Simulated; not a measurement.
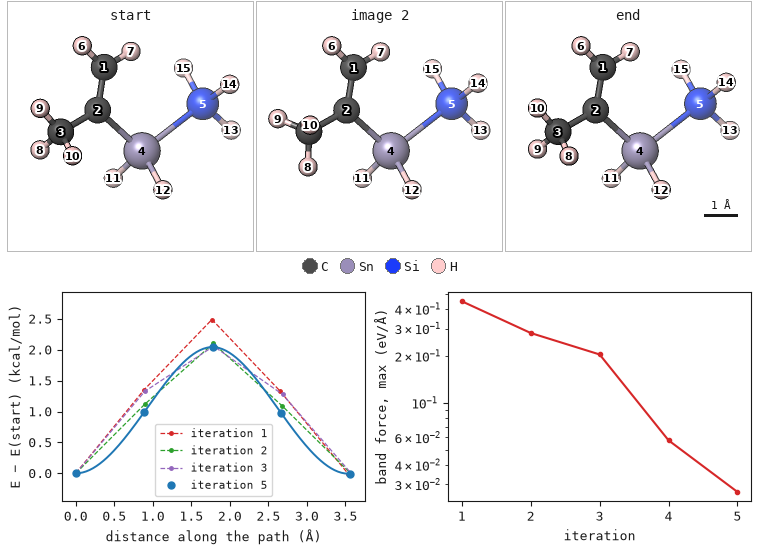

A nudged-elastic-band calculation for C3H10SiSn. Images are numbered from 0 (start) to 4 (end). The plot follows the band through its iterations. A ball-and-stick model, seen at a tilt.

The calculation used an electronic-structure code, RKS BLYP-D4/def2-SVP. Run with 3 movable images; no climbing image; force threshold 0.05 eV/Å; iteration limit 60; starting path by image-dependent pair potential.

> How did the profile develop, and is the result final?

The run is converged, with reservations. The band converged in 5 iterations. The largest component of the band force went from 0.45 to 0.027 eV/Å. No image climbed, so unless symmetry puts the highest image on the saddle point, the true maximum along this path can be higher. So few images resolve the path coarsely. The first iteration put the highest image at 2.49 kcal/mol. The barrier is about 2.04 kcal/mol in both directions, with image 2 at the top; the ends have the same energy.

Cost: 28 s on 2 threads of AMD EPYC 9R45 96-Core Processor (Zen 5), on a shared host, peak memory 0.2 GiB.
